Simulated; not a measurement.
# TaNH3BrF4: geometry relaxation

System: TaNH3BrF4.
Method: RHF/def2-SVP.

The input holds or restrains some coordinates. It belongs to a series of runs on one base structure; here: pulled along the bonds that form and break, towards end A. Figures and captions count atoms from 1; the log counts them from 0 in places.

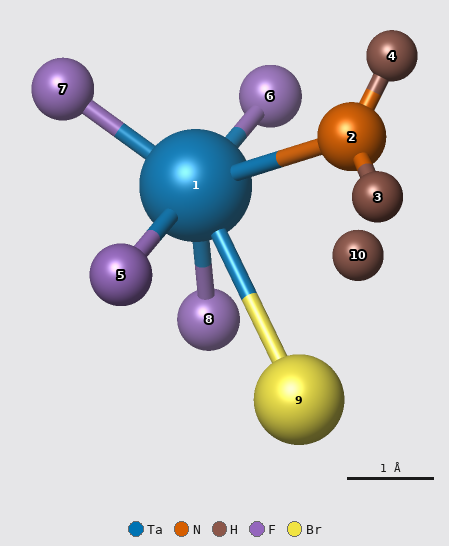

Figure 1. The structure as given in the input (ball-and-stick view, seen at a tilt; atoms are numbered from 1 in the order of the input). Sticks mark near contacts.

Input
```yaml
crystal:
  periodic: [false, false, false]
  atoms:
    - { symbol: Ta, position_ang: [0.0, 0.0, 0.0] }
    - { symbol: "N", position_ang: [2.51, 0.0, 0.0] }
    - { symbol: H, position_ang: [3.04, -0.5118, 0.762] }
    - { symbol: H, position_ang: [3.04, 0.5118, -0.762] }
    - { symbol: F, position_ang: [0.0, 0.0, 1.93] }
    - { symbol: F, position_ang: [0.0, 0.0, -1.93] }
    - { symbol: F, position_ang: [-0.965, 1.6714, 0.0] }
    - { symbol: F, position_ang: [-0.965, -1.6714, 0.0] }
    - { symbol: Br, position_ang: [0.9302, -2.3695, 1.4909] }
    - { symbol: H, position_ang: [2.2528, -1.1603, 0.7301] }
basis:
  gaussian: { orbitals: def2-SVP }
hamiltonian:
  xc: hf
relax:
  f_tol: 0.15
  max_steps: 25
  restrain:
    - { distance: [0, 8], at: 3.85, k: 30.0 }
    - { distance: [9, 1], at: 2.26, k: 30.0 }
    - { distance: [0, 1], at: 2.16, k: 30.0 }
    - { distance: [9, 8], at: 1.55, k: 30.0 }
output:
  orbitals: {}
```

Launched with:
```bash
dft run input.yaml --threads 4 --pin off --max-ram 5120MiB --backend cpu --events-out ev --progress --plain --runs-dir out
```

Log
```
The last accepted step is kept in [file] (removed where the run ends without a failure and the disk answers)
Engine: dft, aarch64-unknown-linux-gnu
Functional definition: HF
  exchange = exact_x
  correlation = 0
1557 factors; integrals over basis functions are off by at most 3.1e-4 eV
mean field evaluation 1: about -83859.1271 eV, gradient 7.0e1 eV
mean field evaluation 2: about -83859.3007 eV, gradient 7.0e1 eV
mean field evaluation 4: about -83869.2564 eV, gradient 4.2e0 eV
mean field evaluation 8: about -83869.3503 eV, gradient 7.8e-1 eV
mean field evaluation 16: about -83869.3525 eV, gradient 2.7e-5 eV
mean field -83869.35248726 eV, -3082.1418552180 hartree, gradient 2.7e-5 eV, S^2 0.000000; 0 other end points of the search recorded, 0 dependent functions left out
the calculation of the forces begins
reference -83869.35248726 eV, -3082.1418552180 hartree; 47, 47 occupied and 102, 102 virtual orbitals, 1557 factors
relax step   1: F+E_penalty+E_count = -83869.35248726 eV  Δ(F+E_penalty+E_count) = +0.000e0 eV  max|allowed force component| = 3.965e0 eV/Å  E_restraint = 27.57785763 eV  max|allowed force component, restraints' pulls added| = 3.109e1 eV/Å  Δτ_max = 0.0000 Å  (46 SCF iters, accepted)
  distance Ta 0 - Br 8 = 2.9500 Å
  distance H 9 - N 1 = 1.3948 Å
  distance Ta 0 - N 1 = 2.5100 Å
  distance H 9 - Br 8 = 1.9469 Å
these checks for a lower state are left out or cut short: starts, cluster_reference, orbital_swaps, neighbouring_geometries, increment
1557 factors; integrals over basis functions are off by at most 4.9e-4 eV
mean field -83870.68641195 eV, -3082.1908760459 hartree, gradient 2.0e-5 eV, S^2 0.000000; 0 other end points of the search recorded, 0 dependent functions left out
[... from here on the field's lines of each further geometry are left out, up to the last ...]
relax step   2: F+E_penalty+E_count = -83870.68641195 eV  Δ(F+E_penalty+E_count) = -1.334e0 eV  max|allowed force component| = 4.105e0 eV/Å  E_restraint = 13.40525721 eV  max|allowed force component, restraints' pulls added| = 2.291e1 eV/Å  Δτ_max = 0.1949 Å  (45 SCF iters, accepted)
relax step   3: F+E_penalty+E_count = -83871.76059916 eV  Δ(F+E_penalty+E_count) = -1.074e0 eV  max|allowed force component| = 5.228e0 eV/Å  E_restraint = 5.31283002 eV  max|allowed force component, restraints' pulls added| = 1.298e1 eV/Å  Δτ_max = 0.1948 Å  (47 SCF iters, accepted)
relax step   4: F+E_penalty+E_count = -83873.32000125 eV  Δ(F+E_penalty+E_count) = -1.559e0 eV  max|allowed force component| = 4.527e0 eV/Å  E_restraint = 1.06487564 eV  max|allowed force component, restraints' pulls added| = 5.558e0 eV/Å  Δτ_max = 0.1949 Å  (39 SCF iters, accepted)
relax step   5: F+E_penalty+E_count = -83874.55431348 eV  Δ(F+E_penalty+E_count) = -1.234e0 eV  max|allowed force component| = 2.070e0 eV/Å  E_restraint = 0.12975953 eV  max|allowed force component, restraints' pulls added| = 1.594e0 eV/Å  Δτ_max = 0.1948 Å  (44 SCF iters, accepted)
relax step   6: F+E_penalty+E_count = -83875.00865238 eV  Δ(F+E_penalty+E_count) = -4.543e-1 eV  max|allowed force component| = 1.950e0 eV/Å  E_restraint = 0.12908901 eV  max|allowed force component, restraints' pulls added| = 9.858e-1 eV/Å  Δτ_max = 0.1945 Å  (40 SCF iters, accepted)
relax step   7: F+E_penalty+E_count = -83875.20645595 eV  Δ(F+E_penalty+E_count) = -1.978e-1 eV  max|allowed force component| = 2.019e0 eV/Å  E_restraint = 0.15118905 eV  max|allowed force component, restraints' pulls added| = 1.184e0 eV/Å  Δτ_max = 0.2000 Å  (38 SCF iters, accepted)
relax step   8: F+E_penalty+E_count = -83875.29394989 eV  Δ(F+E_penalty+E_count) = -8.749e-2 eV  max|allowed force component| = 2.079e0 eV/Å  E_restraint = 0.13999361 eV  max|allowed force component, restraints' pulls added| = 1.087e0 eV/Å  Δτ_max = 0.1949 Å  (38 SCF iters, accepted)
relax step   9: F+E_penalty+E_count = -83875.36133331 eV  Δ(F+E_penalty+E_count) = -6.738e-2 eV  max|allowed force component| = 2.108e0 eV/Å  E_restraint = 0.14666696 eV  max|allowed force component, restraints' pulls added| = 4.963e-1 eV/Å  Δτ_max = 0.1553 Å  (38 SCF iters, accepted)
relax step  10: F+E_penalty+E_count = -83875.37509401 eV  Δ(F+E_penalty+E_count) = -1.376e-2 eV  max|allowed force component| = 2.325e0 eV/Å  E_restraint = 0.13996521 eV  max|allowed force component, restraints' pulls added| = 2.575e-1 eV/Å  Δτ_max = 0.1995 Å  (40 SCF iters, accepted)
relax step  11: F+E_penalty+E_count = -83875.38258510 eV  Δ(F+E_penalty+E_count) = -7.491e-3 eV  max|allowed force component| = 2.266e0 eV/Å  E_restraint = 0.13706619 eV  max|allowed force component, restraints' pulls added| = 2.545e-1 eV/Å  Δτ_max = 0.1996 Å  (38 SCF iters, accepted)
the calculation of the forces begins
reference -83875.39213823 eV, -3082.3638082973 hartree; 47, 47 occupied and 102, 102 virtual orbitals, 1557 factors
relax step  12: F+E_penalty+E_count = -83875.39213823 eV  Δ(F+E_penalty+E_count) = -9.553e-3 eV  max|allowed force component| = 2.282e0 eV/Å  E_restraint = 0.13866933 eV  max|allowed force component, restraints' pulls added| = 2.775e-2 eV/Å  Δτ_max = 0.1428 Å  (38 SCF iters, accepted)
  distance Ta 0 - Br 8 = 3.8563 Å
  distance H 9 - N 1 = 2.2619 Å
  distance Ta 0 - N 1 = 2.0849 Å
  distance H 9 - Br 8 = 1.4903 Å
1557 factors; integrals over basis functions are off by at most 7.5e-4 eV
mean field evaluation 128: about -83866.8914 eV, gradient 6.6e1 eV
```

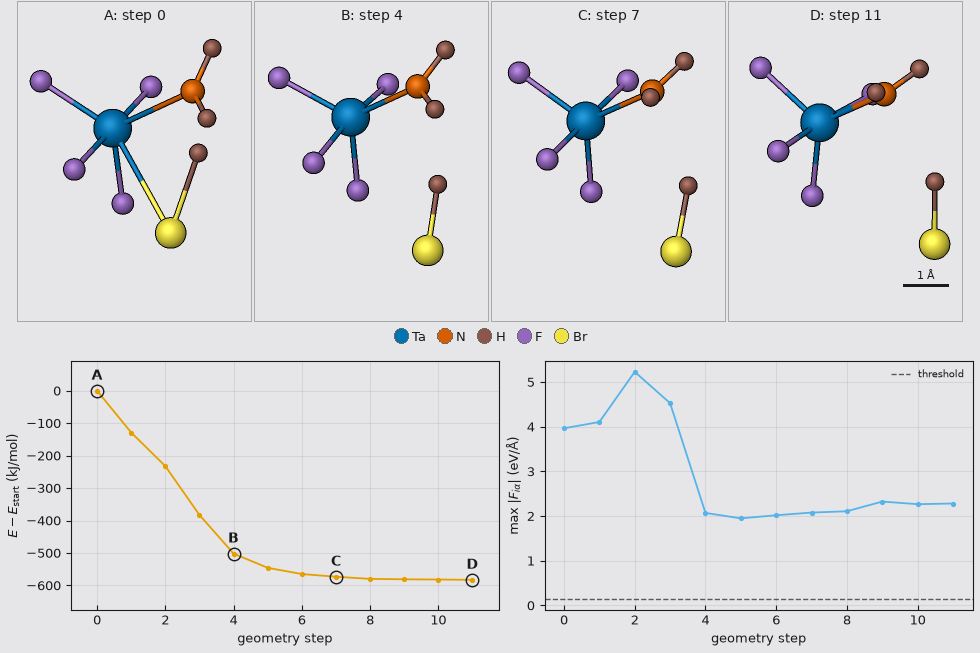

Figure 2. Frames of the restrained relaxation (ball-and-stick view, seen at a tilt) above the curves, on which the letters mark them (the first geometry is step 0 here and step 1 in the log).

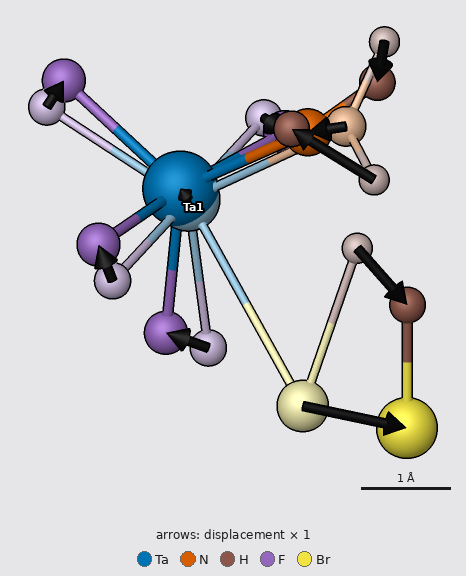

Figure 3. Start (faint) and end (solid) with the displacements as black arrows, at true length (ball-and-stick view, seen at a tilt). The two geometries are laid on each other by the best rigid fit. The largest move after the best rigid fit is that of Br9, 1.22 Å. Largest moves by element: Br 1.22 Å, H 1.10 Å, F 0.53 Å, N 0.45 Å, Ta 0.18 Å. Distances before and after: Ta1–Br9 2.950 → 3.856 Å, Br9–H10 1.947 → 1.490 Å, Ta1–N2 2.510 → 2.085 Å, Ta1–F7 1.930 → 1.849 Å. New bonds form: Br9–H10 (1.95 → 1.49 Å). Bonds break: Ta1–Br9 (2.95 → 3.86 Å). Among the angles that change: F5–Ta1–F6 180.0° → 170.1°, N2–Ta1–F8 120.0° → 129.6°, H3–N2–H4 120.0° → 112.9°. After 11 geometry steps the energy has fallen by 582.7 kJ/mol. The largest force component goes from 4 to 2.3 eV/Å. (Atoms are counted from 1 in the order of the input.)

```
mean field -83875.39213823 eV, -3082.3638082973 hartree, gradient 1.7e-5 eV, S^2 0.000000; 1 other end points of the search recorded, 0 dependent functions left out
the calculation of the forces begins
reference -83875.39213823 eV, -3082.3638082973 hartree; 47, 47 occupied and 102, 102 virtual orbitals, 1557 factors
Total energy: -83875.39213823 eV, -3082.3638082973 hartree
Atom 0 at     0.039168     0.162856     0.011594 Å, force     2.195796     0.165174     0.074991 eV/Å
Atom 1 at     2.119899     0.151429     0.143190 Å, force    -2.281535     0.058679    -0.161520 eV/Å
Atom 2 at     2.603543     0.505402     0.949514 Å, force     0.016103    -0.008232    -0.010972 eV/Å
Atom 3 at     2.708108     0.088991    -0.669140 Å, force    -0.005921     0.021838     0.020708 eV/Å
Atom 4 at     0.077847     0.521822     1.853919 Å, force    -0.009952     0.004822    -0.005354 eV/Å
Atom 5 at     0.306852    -0.295044    -1.789352 Å, force     0.008353    -0.015549     0.001500 eV/Å
Atom 6 at    -0.749073     1.783169    -0.402603 Å, force    -0.001269     0.013125     0.003901 eV/Å
Atom 7 at    -1.168600    -1.229884     0.235639 Å, force    -0.011198    -0.002386     0.012200 eV/Å
Atom 8 at     1.548256    -3.217378     1.092233 Å, force     1.057642     1.285393    -0.301747 eV/Å
Atom 9 at     2.357000    -2.001164     0.796007 Å, force    -0.968019    -1.522864     0.366293 eV/Å
Dipole moment:     0.534594     0.286595    -0.039366 e Å
```

Trajectory as extended XYZ (Å, eV, eV/Å), 11 of the 12 frames kept, from step=1 to step=12
```
10
Properties=species:S:1:pos:R:3:forces:R:3 step=1 energy=-83869.35249
Ta    0.0000    0.0000    0.0000    1.0866  -2.6462   1.5805
N     2.5100    0.0000    0.0000   -3.6718  -0.0379   0.6432
H     3.0400   -0.5118    0.7620    1.8212   3.1893  -0.7327
H     3.0400    0.5118   -0.7620   -0.2935  -2.0617   1.6982
F     0.0000    0.0000    1.9300   -0.8343   2.4829  -1.9983
F     0.0000    0.0000   -1.9300    0.3501   0.1399   2.0583
F    -0.9650    1.6714    0.0000    1.3467  -2.3624   0.0136
F    -0.9650   -1.6714    0.0000   -1.0412   3.8789  -1.7754
Br    0.9302   -2.3695    1.4909    3.9652  -0.4755  -0.2614
H     2.2528   -1.1603    0.7301   -2.7290  -2.1073  -1.2259
10
Properties=species:S:1:pos:R:3:forces:R:3 step=2 energy=-83870.68641
Ta    0.0257    0.0903   -0.0537    1.7504  -4.0013   3.1615
N     2.4447    0.0842   -0.0318   -2.3136  -1.0901   1.7867
H     3.0310   -0.4769    0.7384   -0.8042   3.2756  -2.4203
H     3.0395    0.5041   -0.7606   -0.4414  -0.8634   0.7717
F    -0.0063    0.0233    1.9038   -0.2997   1.4634  -2.6639
F     0.0036    0.0034   -1.9254    0.1896   0.3106   0.6185
F    -0.9607    1.6655   -0.0009    0.6201  -0.7579  -0.2807
F    -0.9655   -1.6247   -0.0154    0.5765   4.1054  -1.0970
Br    1.0612   -2.4817    1.5562    3.5927   0.8243  -0.8720
H     2.1698   -1.3173    0.8104   -2.8705  -3.2667   0.9956
10
Properties=species:S:1:pos:R:3:forces:R:3 step=3 energy=-83871.76060
Ta    0.0552    0.1604   -0.0877    2.4192  -5.2282   3.8685
N     2.3881    0.1658   -0.0617   -1.6621  -2.0312   2.7471
H     3.0071   -0.4401    0.7019   -2.1280   3.3661  -2.9271
H     3.0347    0.5047   -0.7607   -0.4184  -0.1183  -0.0610
F    -0.0053    0.0313    1.8745    0.0255   1.0576  -2.6887
F     0.0044    0.0077   -1.9270    0.0797   0.3485  -0.3530
F    -0.9588    1.6681   -0.0062   -0.1052   0.6559  -0.3503
F    -0.9489   -1.5821   -0.0221    1.2560   4.0391  -0.8410
Br    1.1520   -2.5667    1.6062    2.9262   1.0761  -0.9407
H     2.1144   -1.4789    0.9039   -2.3929  -3.1656   1.5462
10
Properties=species:S:1:pos:R:3:forces:R:3 step=4 energy=-83873.32000
Ta    0.1029    0.2071   -0.1047    1.7875  -4.5274   3.0866
N     2.3125    0.2146   -0.0681   -0.5211  -1.7090   1.7656
H     2.9450   -0.3679    0.6431   -2.3811   2.6017  -2.0634
H     3.0040    0.5087   -0.7613   -1.0666  -0.0018   0.0398
F     0.0044    0.0472    1.8210    0.3034   0.6889  -1.8468
F     0.0055    0.0186   -1.9406    0.1222   0.3986  -0.5505
F    -0.9578    1.6903   -0.0186   -0.0131   0.7806  -0.3714
F    -0.9086   -1.4953   -0.0375    1.4381   3.1507  -0.5616
Br    1.2555   -2.7101    1.6881    1.7954   0.9496  -0.7468
H     2.0796   -1.6429    0.9997   -1.4647  -2.3320   1.2484
10
Properties=species:S:1:pos:R:3:forces:R:3 step=5 energy=-83874.55431
Ta    0.1235    0.1965   -0.0958    1.7412  -1.3188   0.7616
N     2.2448    0.1963   -0.0673   -0.9982  -0.3339   0.1522
H     2.8529   -0.2713    0.6201   -1.0026   0.9338  -0.2440
H     2.9199    0.5108   -0.7656   -1.0233  -0.0450  -0.0525
F     0.0349    0.0772    1.7769    0.2706   0.3290  -0.1145
F     0.0217    0.0500   -1.9540    0.2293   0.4038  -0.3586
F    -0.9234    1.7200   -0.0485    0.2504   0.3185  -0.2567
F    -0.8570   -1.3964   -0.0656    0.3110   0.6099  -0.1955
Br    1.3543   -2.8577    1.7682    1.2803   1.1728  -0.8290
H     2.0714   -1.7551    1.0526   -1.0587  -2.0701   1.1370
10
Properties=species:S:1:pos:R:3:forces:R:3 step=7 energy=-83875.20646
Ta    0.0829    0.1721   -0.0628    2.0186   0.3867  -0.1145
N     2.1637    0.1635   -0.0178   -1.1770  -0.1741   0.1973
H     2.7463    0.0516    0.8182   -0.7486   0.4412  -0.5788
H     2.7769    0.2705   -0.8235   -0.6041  -0.0827   0.2863
F     0.0495    0.1996    1.8097    0.1341   0.1408   0.0514
F     0.1196    0.0906   -1.9435    0.2166   0.0778   0.1182
F    -0.8378    1.7869   -0.1414    0.1550  -0.0933   0.0129
F    -0.9021   -1.3877   -0.0390   -0.2020  -0.1870  -0.1028
Br    1.4731   -2.9694    1.6999    1.0571   1.0847  -0.8559
H     2.1708   -1.9075    0.9212   -0.8496  -1.5940   0.9861
10
Properties=species:S:1:pos:R:3:forces:R:3 step=8 energy=-83875.29395
Ta    0.0711    0.1508   -0.0442    2.0788   0.3904  -0.2286
N     2.1533    0.1185   -0.0132   -1.2364   0.2108   0.8831
H     2.7201    0.2429    0.8446   -0.8759  -0.0468  -1.0763
H     2.7389    0.2123   -0.8353   -0.3850  -0.0851   0.2348
F     0.0633    0.2272    1.8278    0.1228   0.0630   0.0222
F     0.1875    0.0780   -1.9209    0.1082   0.0192   0.0845
F    -0.7999    1.7897   -0.1412    0.0781  -0.1224  -0.0010
F    -0.9649   -1.3830   -0.0502   -0.0911  -0.0567  -0.0248
Br    1.4814   -3.0027    1.6784    1.0379   1.0730  -0.9153
H     2.1921   -1.9636    0.8752   -0.8374  -1.4455   1.0213
10
Properties=species:S:1:pos:R:3:forces:R:3 step=9 energy=-83875.36133
Ta    0.0512    0.1697   -0.0260    2.1080   0.0844   0.0069
N     2.1306    0.0929    0.0456   -1.8430   0.2926   0.1736
H     2.6841    0.3010    0.8729   -0.3818  -0.0664  -0.4544
H     2.6789    0.1446   -0.8003   -0.1145  -0.0018   0.1889
F     0.0567    0.3245    1.8409    0.0689   0.0541   0.0450
F     0.2717    0.0317   -1.8860    0.0265  -0.0060  -0.0658
F    -0.8260    1.7950   -0.2060    0.0626  -0.0176  -0.0027
F    -1.0247   -1.3383   -0.0048   -0.0502  -0.0001  -0.0177
Br    1.5158   -3.0170    1.5898    1.0885   0.9408  -0.8797
H     2.3049   -2.0339    0.7950   -0.9650  -1.2799   1.0060
10
Properties=species:S:1:pos:R:3:forces:R:3 step=10 energy=-83875.37509
Ta    0.0468    0.1483   -0.0107    2.1738   0.4832   0.0357
N     2.1283    0.1220    0.1024   -2.3250   0.0198  -0.2450
H     2.6340    0.4241    0.9170   -0.0370  -0.0271  -0.0112
H     2.6924    0.1276   -0.7284    0.0449   0.0285  -0.0011
F     0.0920    0.4271    1.8434   -0.0452  -0.0393   0.0157
F     0.2883   -0.1018   -1.8583    0.0505  -0.0643   0.0545
F    -0.7802    1.7842   -0.2892    0.0353  -0.0992   0.0139
F    -1.1018   -1.3035    0.0946   -0.0176  -0.0434   0.0293
Br    1.5335   -3.1152    1.4171    1.0290   1.0774  -0.7771
H     2.3098   -2.0426    0.7331   -0.9088  -1.3355   0.8853
10
Properties=species:S:1:pos:R:3:forces:R:3 step=11 energy=-83875.38258
Ta    0.0416    0.1632    0.0089    2.1866  -0.0220  -0.2188
N     2.1232    0.1287    0.1050   -2.2660   0.1570   0.0760
H     2.6026    0.4428    0.9299    0.0620   0.0183   0.0028
H     2.7114    0.1410   -0.7094   -0.0584  -0.0307  -0.0177
F     0.0787    0.4862    1.8548    0.0440  -0.0057   0.0704
F     0.3143   -0.2172   -1.8116   -0.0714   0.0044   0.0216
F    -0.7679    1.7845   -0.3540   -0.0189   0.0642  -0.0156
F    -1.1372   -1.2626    0.1809    0.0196   0.0648   0.0136
Br    1.5274   -3.1809    1.2287    1.1067   1.2421  -0.4762
H     2.3489   -2.0155    0.7879   -1.0042  -1.4924   0.5439
10
Properties=species:S:1:pos:R:3:forces:R:3 step=12 energy=-83875.39214
Ta    0.0392    0.1629    0.0116    2.1958   0.1652   0.0750
N     2.1199    0.1514    0.1432   -2.2815   0.0587  -0.1615
H     2.6035    0.5054    0.9495    0.0161  -0.0082  -0.0110
H     2.7081    0.0890   -0.6691   -0.0059   0.0218   0.0207
F     0.0778    0.5218    1.8539   -0.0100   0.0048  -0.0054
F     0.3069   -0.2950   -1.7894    0.0084  -0.0155   0.0015
F    -0.7491    1.7832   -0.4026   -0.0013   0.0131   0.0039
F    -1.1686   -1.2299    0.2356   -0.0112  -0.0024   0.0122
Br    1.5483   -3.2174    1.0922    1.0576   1.2854  -0.3017
H     2.3570   -2.0012    0.7960   -0.9680  -1.5229   0.3663
```

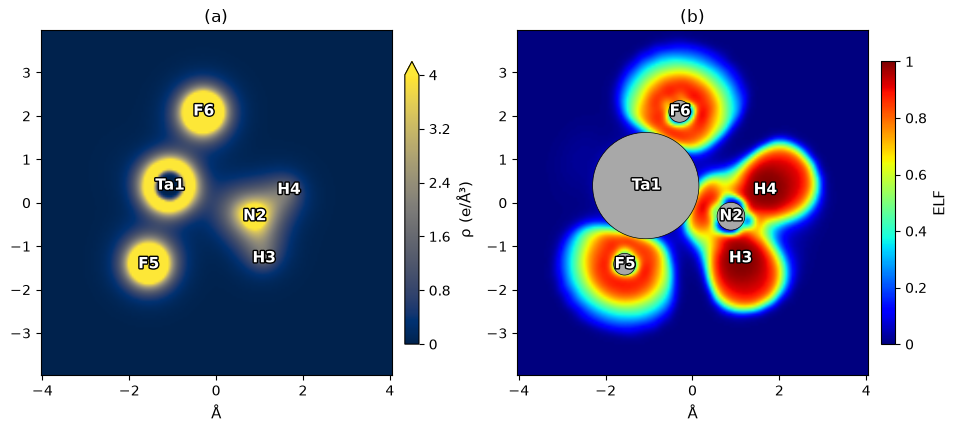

Figure 4. (a) total electron density; (b) electron localisation function on the plane of atoms N2, Ta1 and F6. Grey discs, where drawn, cover atomic cores. The section cuts through Ta, N, H and F sites. Ta–F (1.88 Å): ρ is about 0.98 e/Å³ halfway; the ELF peaks at about 0.85 in the valence shell of F, 0.5 Å from its nucleus, and drops to about 0.25 between the two atoms. Ta–N (2.08 Å): ρ at the midpoint is about 0.79 e/Å³; the ELF peaks at about 0.90 in the valence shell of N, 0.7 Å from its nucleus, and is about 0.35 at the midpoint.

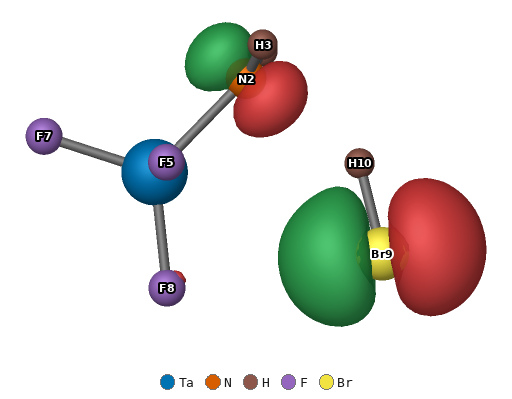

Figure 5. One frontier orbital at ±0.15 Å⁻³ᐟ² (green and red are the two phases), seen face on. The HOMO, at −11.68 eV.

Summary

- outcome: converged under the restraints of the input
- total energy: −83875.3921 eV
- mean-field energy: −83875.3921 eV
- largest force (length of the vector) at the end, held atoms and coordinates included: 2.288 eV/Å
- hardware: 4 threads of Arm Neoverse V1, 24 GiB of memory available, shared host
- wall time: 35 s (CPU time 2.2 min)
- peak memory: 0.48 GiB
